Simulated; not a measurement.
# Single-point calculation, with input and output: Ca3GeO

- system: Ca3GeO (Pm-3m, 5 atoms in the cell)
- method: DFT PBE, scalar-relativistic, plane waves, PAW, no spin polarisation

Figures and captions count atoms from 1; the log counts them from 0 in places.

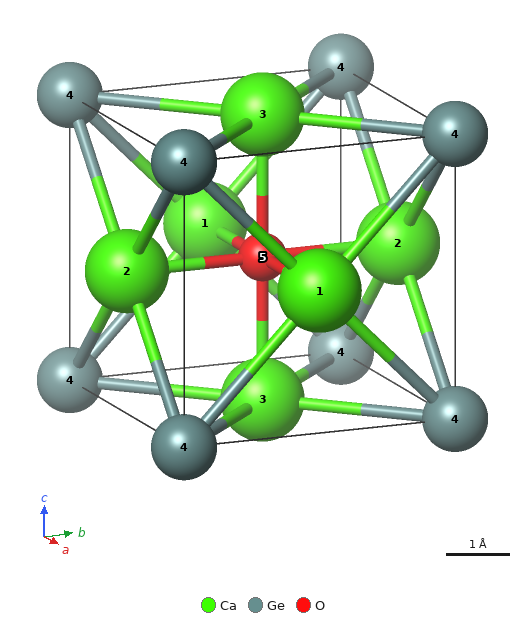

*The structure (ball-and-stick view of the cell of the calculation, seen slightly off an axis; atoms are numbered from 1 in the order of the input). An atom can appear more than once, as a periodic image.*

Summary

```json
{"quantity": "outcome", "value": "converged"}
{"quantity": "space group (tolerance 0.01 Å)", "value": "Pm-3m (221)"}
{"quantity": "electrons treated", "value": "50"}
{"quantity": "free energy", "value": "−10318.3359 eV"}
{"quantity": "Fermi energy", "value": "9.126 eV"}
{"quantity": "gap on the k-point mesh", "value": "none (metallic)"}
{"quantity": "pressure", "value": "0.28 GPa"}
{"quantity": "largest force (length of the vector)", "value": "under 0.001 eV/Å"}
{"quantity": "hardware", "value": "4 threads of Arm Neoverse V1, 24 GiB of memory available, shared host"}
{"quantity": "wall time", "value": "1 s (CPU time 3.5 s)"}
{"quantity": "peak memory", "value": "0.41 GiB"}
```

The input
```yaml
crystal:
  lattice:
    - [4.7279979668, 0.0, 0.0]
    - [0.0, 4.7279979668, 0.0]
    - [0.0, 0.0, 4.7279979668]
  atoms:
    - { symbol: Ca, position: [0.0, 0.5, 0.5] }
    - { symbol: Ca, position: [0.5, 0.0, 0.5] }
    - { symbol: Ca, position: [0.5, 0.5, 0.0] }
    - { symbol: Ge, position: [0.0, 0.0, 0.0] }
    - { symbol: O, position: [0.5, 0.5, 0.5] }
basis:
  ecutwfc: 420
  ecutrho_ratio: 4
kpoints:
  mp_grid: { grid: [6, 6, 6] }
hamiltonian:
  xc: pbe
scf:
  occupations: { method: gaussian, width: 0.05 }
output:
  forces: true
  stress: true
  eigenvalues: true
```

Launched with:
```bash
dft run input.yaml --threads 4 --pin off --max-ram 8192MiB --backend cpu --events-out ev --progress --plain --runs-dir out
```

What the program printed
```
Engine: dft, aarch64-unknown-linux-gnu
Pseudopotentials: kind: paw
Pseudopotential: Ca, paw, valence charge 10, recommended cutoff 420 eV (normal), Ca.paw
Pseudopotential: Ge, paw, valence charge 14, recommended cutoff 420 eV (normal), Ge.paw
Pseudopotential: O, paw, valence charge 6, recommended cutoff 420 eV (normal), O.paw
Functional definition: PBE
  parameter kappa = 0.804
  parameter beta = 0.06672455060314922
  exchange = pbe_x(kappa = kappa, mu = beta*pi^2/3)
  correlation = pbe_c(beta = beta)
Crystal: 5 atoms, lattice volume = 105.690 Å³
Basis set: ecut = 420 eV, 2103 PW (Γ), exchange–correlation on 64×64×64 points (8 copies of the dense FFT grid, shifted against one another)
Bands: 30, of which v1, the nominal top of the filled ones, is band 25 counted from 1 (24 counted from 0)
Symmetry: 48 space group operations
Space group: Pm-3m (ITA 221), of the structure as read, at distance tolerance 4.7e-5 Å
k-points: 20 of 216
Non-local potential: Ca, projectors of the file, l = 0: 3, l = 1: 2, l = 2: 2
Non-local potential: Ge, projectors of the file, l = 0: 2, l = 1: 2, l = 2: 3, l = 3: 1
Non-local potential: O, projectors of the file, l = 0: 2, l = 1: 2, l = 2: 1
PAW form: soft (Blöchl's): semilocal exchange-correlation on the pseudo side does not see the compensation charge
PAW one-centre angular grid: Ca, 110 points (default); XC on 64 Gauss nodes
PAW one-centre angular grid: Ge, 590 points (default); XC on 64 Gauss nodes
PAW one-centre angular grid: O, 110 points (default); XC on 64 Gauss nodes
Initial density: superposition of atomic densities (neutral atoms: chi_scale 0, normalization atom), corrected by the library's trained network
Initial wavefunctions: pseudopotential atomic-orbital guess
Functional: x = pbe(κ = 0.804, μ = 0.2195149727645171), c = pbe(β = 0.06672455060314922)
SCF iter   1: F=—  HF=-10318.335815 eV  |F-HF|=—  |Δ(HF+E_count)|=         —  Δρ=8.87e-4  dr2=1.53e-3  ethr=1.77e-3  ⟨swp⟩=8.8  Hψ=2906  notcnv=0
preconditioner: auto → Resta (q_TF=auto, 2.408 Å⁻¹)  ε∞=2.7  [insulator: Δε(μ)=0.204 eV  Ē_g=18.421 eV  σ=0.050 eV  W_gap=0.56  n_scr=26 (ndim 8)  ℏωp=24.0 eV  f_vac=0.000  D(μ)=0.50/eV (n_scr^D=0)  ε∞_Penn≈2.7]
SCF iter   2: F=—  HF=-10318.336288 eV  |F-HF|=—  |Δ(HF+E_count)|=   4.72e-4  Δρ=5.13e-4  dr2=4.33e-4  ethr=3.06e-6  ⟨swp⟩=2.8  Hψ=1187  notcnv=0
SCF iter   3: F=—  HF=-10318.336335 eV  |F-HF|=—  |Δ(HF+E_count)|=   4.78e-5  Δρ=2.78e-4  dr2=8.44e-5  ethr=8.67e-7  ⟨swp⟩=2.0  Hψ=1024  notcnv=0  defer=7
SCF iter   4: F=—  HF=-10318.335873 eV  |F-HF|=—  |Δ(HF+E_count)|=   4.63e-4  Δρ=2.20e-4  dr2=4.57e-5  ethr=1.69e-7  ⟨swp⟩=2.0  Hψ=1024  notcnv=0
SCF iter   5: F=—  HF=-10318.335862 eV  |F-HF|=—  |Δ(HF+E_count)|=   1.02e-5  Δρ=4.19e-5  dr2=1.79e-6  ethr=9.14e-8  ⟨swp⟩=2.0  Hψ=719  notcnv=0  defer=4
SCF iter   6: F=—  HF=-10318.335863 eV  |F-HF|=—  |Δ(HF+E_count)|=   2.73e-7  Δρ=1.73e-5  dr2=1.70e-7  ethr=3.58e-9  ⟨swp⟩=2.0  Hψ=715  notcnv=0  defer=4
SCF iter   7: F=-10318.335863 eV  HF=-10318.335863 eV  |F-HF|=1.12e-8  |Δ(HF+E_count)|=   9.25e-8  Δρ=4.77e-6  dr2=2.18e-8  ethr=2.00e-10  ⟨swp⟩=7.5  Hψ=2133  notcnv=0
SCF 1 converged in 7 iterations: F = -10318.335863 eV  dr2 = 2.18e-8
  greatest PAW one-centre occupation: 0.998 electrons in one spin orbital (limit 2), on the Ge atom at site 3 (counted from 0), in its partial waves of l = 2
```

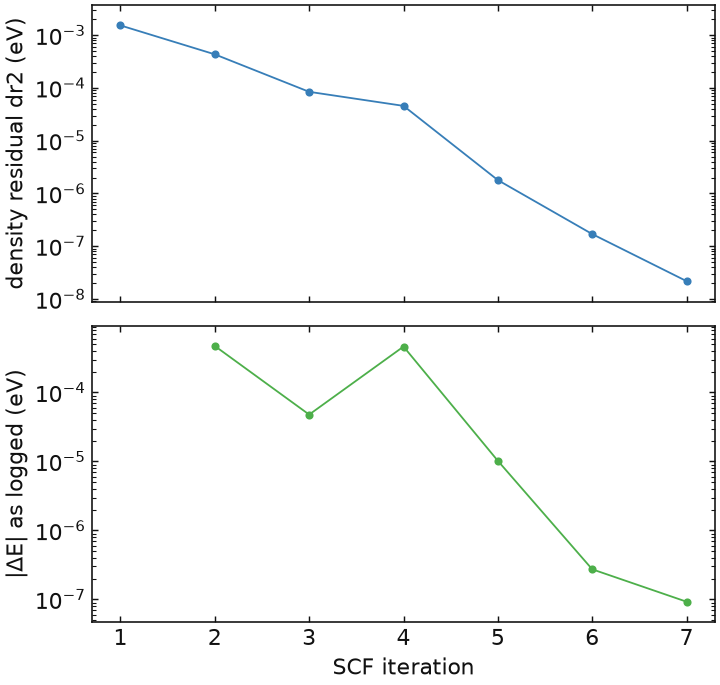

*Convergence of the self-consistent field: density residual dr2 and size of the energy change against the SCF iteration.*

The residual falls at every step.

```
SCF converged after 7 iterations
Free energy (F): -10318.335863 eV
Harris-Foulkes:  -10318.335863 eV  (|F-HF|=1.12e-8)
Internal energy: -10318.335248 eV  (E = F + TS)
E sigma→0 (E₀):  -10318.335555 eV
Entropy (-TS):   -0.000615 eV (-0.123 meV/atom)
Fermi energy:    9.126219 eV
--- Per-component energies (eV) ---
  E_band       = -522.339153
  E_kinetic    = 1124.859833
  E_local      = -4813.392049  (includes V_loc(G=0)·N_el)
  E_nonlocal   = 656.876691
  E_hartree    = 1864.016655
  E_xc         = -563.851467
  E_vxc        = -676.112911  (∫ρ·V_xc dr)
  E_paw        = -4753.132048  (= ΣΔE_a)
  E_vpaw       = -542.609281  (= ΣTr[D̂ρ^β])
  E_aug_tail   = 0.002730  (compensation charges beyond the density's cutoff)
  E_ewald      = -3833.715593
  E_smearing   = -0.000615  (= −TS)
  E_closure    = -0.000000  (closes the sum)
  Σ components = -10318.335863   (vs F -10318.335863, Δ=0.00e0)
--- Forces (eV/Å), atoms counted from 1 ---
  atom   1  Ca     0.00000000     0.00000000    -0.00000000
  atom   2  Ca     0.00000000    -0.00000000    -0.00000000
  atom   3  Ca     0.00000000    -0.00000000     0.00000000
  atom   4  Ge    -0.00000000    -0.00000000     0.00000000
  atom   5  O      0.00000000    -0.00000000     0.00000000
  max |Σ_I F_I| component: 1.14e-28 eV/Å
--- Stress (GPa, compression-positive) ---
        0.284547      -0.000000       0.000000
       -0.000000       0.284547       0.000000
        0.000000       0.000000       0.284547
  P = ⅓ Tr σ = 0.2845 GPa (2.845 kbar)
--- Band table (eV; the first three rows and the last of 20) ---
  k-point 0: bands = ["-32.2670", "-32.1570", "-32.1570", "-14.4108", "-14.4108", "-14.4108", "-14.4075", "-14.4075", "-13.5217", "-13.5217", "-13.5217", "-13.2097", "-13.2097", "-13.2097", "-13.0713", "-13.0713", "-13.0713", "-10.0104", "0.9917", "4.8459", "4.8459", "4.8459", "9.1065", "9.1065", "9.1239", "9.1239", "9.1239", "9.8222", "9.8222", "9.8222"]
  k-point 1: bands = ["-32.2605", "-32.1633", "-32.1569", "-14.4117", "-14.4117", "-14.4108", "-14.4081", "-14.4073", "-13.5272", "-13.5041", "-13.5041", "-13.2153", "-13.2153", "-13.2116", "-13.1378", "-13.0827", "-13.0827", "-9.8884", "1.0940", "4.5924", "4.8143", "4.8143", "7.6927", "8.7333", "8.7333", "9.3184", "9.8285", "9.9180", "10.4227", "10.4227"]
  k-point 2: bands = ["-32.2436", "-32.1796", "-32.1567", "-14.4135", "-14.4135", "-14.4107", "-14.4092", "-14.4068", "-13.5394", "-13.4621", "-13.4621", "-13.2577", "-13.2348", "-13.2348", "-13.2153", "-13.1040", "-13.1040", "-9.6530", "1.3205", "4.1403", "4.7526", "4.7526", "6.4808", "8.3527", "8.3527", "9.8573", "10.1555", "10.5245", "11.4008", "11.4008"]
  k-point 19: bands = ["-32.1919", "-32.1919", "-32.1919", "-14.4109", "-14.4109", "-14.4109", "-14.4062", "-14.4062", "-14.2733", "-13.4476", "-13.4476", "-13.4476", "-13.0703", "-13.0703", "-13.0703", "-13.0614", "-13.0614", "-8.8366", "1.7292", "3.5354", "3.5354", "3.5354", "7.5996", "7.5996", "7.5996", "10.2036", "10.2036", "10.2036", "11.8258", "11.8258"]
```
